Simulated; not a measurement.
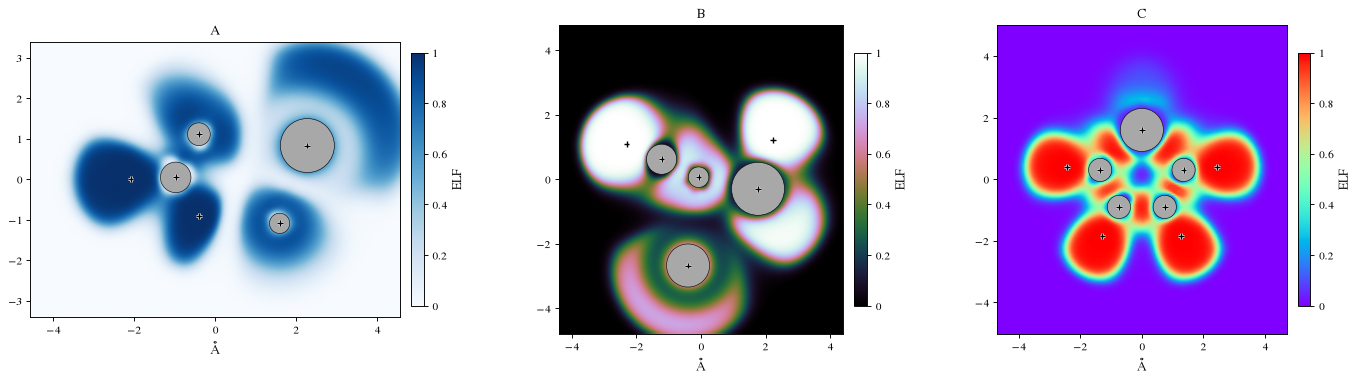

The ELF of 3 systems, each on a plane through atoms (crosses mark nuclei in the plane; grey discs cover the cores).

The calculation used an electronic-structure code, isolated molecule in a Gaussian basis; Kohn-Sham density functional theory, functional PBE0.

System 1: BGeH₂InN (charge +1), the molecular plane. Geometry: B3LYP-D3(BJ)/def2-SVP; core potentials replace the inner electrons of In.

```xyz
6

B    -1.6053   -0.1772    0.6293
Ge    0.7277   -0.1838   -1.4503
In    0.6447    2.3609    0.5173
N    -0.6020   -0.0089   -0.1381
H    -2.5223   -0.2853    1.3644
H     0.2172   -1.5655   -2.0235
```

System 2: CH₂FInO, the molecular plane. Geometry: PBE0-D3(BJ)/def2-SVP; core potentials replace the inner electrons of In.

```csv
atom,x (Å),y (Å),z (Å)
C,0.4972,0.3763,-2.2848
F,-0.9781,-1.4382,-0.7325
In,-1.2597,0.1222,0.5506
O,0.2345,1.1839,-1.4232
H,0.1278,-0.6696,-2.2023
H,1.1111,0.6780,-3.1655
```

System 3: C₄H₆OSi (SMILES O[SiH]1C=CC=C1), the plane of atoms C1, C2 and H10. Geometry: PBE0-D3(BJ)/def2-SVP.

```yaml
atoms:
  - { symbol: C, position_ang: [-2.6912, -1.0728, 0.2938] }
  - { symbol: C, position_ang: [-1.8852, -1.7735, -0.5285] }
  - { symbol: C, position_ang: [-0.9031, -0.9983, -1.3323] }
  - { symbol: C, position_ang: [-0.9014, 0.3399, -1.1708] }
  - { symbol: O, position_ang: [-1.8472, 1.6092, 1.4051] }
  - { symbol: Si, position_ang: [-2.2744, 0.7421, 0.0465] }
  - { symbol: H, position_ang: [-1.1290, 1.2416, 1.9286] }
  - { symbol: H, position_ang: [-3.3867, 1.5260, -0.5566] }
  - { symbol: H, position_ang: [-3.4490, -1.5533, 0.9161] }
  - { symbol: H, position_ang: [-1.9227, -2.8640, -0.6338] }
  - { symbol: H, position_ang: [-0.2322, -1.5296, -2.0173] }
  - { symbol: H, position_ang: [-0.2231, 0.9930, -1.7238] }
```

Question: Match each panel to its system.

Answer: Panel A is system 2, CH₂FInO: the plane holds C, F, In, O and H. C–O (1.21 Å): the ELF peaks at about 0.90 between the atoms: a multiple bond. Panel B is system 1, BGeH₂InN: the plane holds B, Ge, In, N and H. In3···N4 (2.76 Å): the ELF dips to about 0.10 between them. Panel C is system 3, C₄H₆OSi: the plane holds C, Si and H. C–C (1.35 Å): the ELF peaks at about 0.90 between the atoms, as expected for localised, covalent bonding.

Run times: 3 timed runs behind this (inputs of 6 to 12 atoms) took 4.2 to 10 s of wall time each, on 1 to 2 threads of Intel Xeon 6975P-C (Granite Rapids). Launch command of the longest: `dft run input.yaml --threads 1 --pin off --max-ram 2610MiB --events-out events.jsonl --progress --plain --runs-dir runs`. The hosts were shared, and the program was a development build.
